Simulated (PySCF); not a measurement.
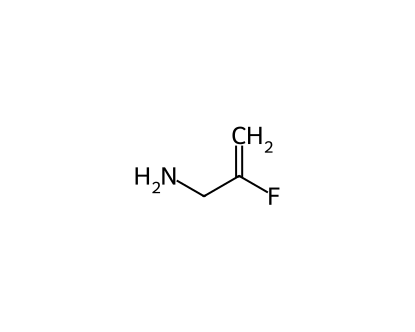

Simulated data, not a measurement (program: PySCF).

Skeletal drawing of a molecule.

Transcribe the drawing into SMILES.

C=C(F)CN

What is the molecular formula?

C3H6FN.

An optimisation with PBE0-D3(BJ)/def2-SVP gave a structure of which point group?

C1. Other conformers may differ.

Run time: the PBE0-D3(BJ)/def2-SVP geometry optimisation behind this (11 atoms in its input) needed 20 s on one thread (processor not recorded).
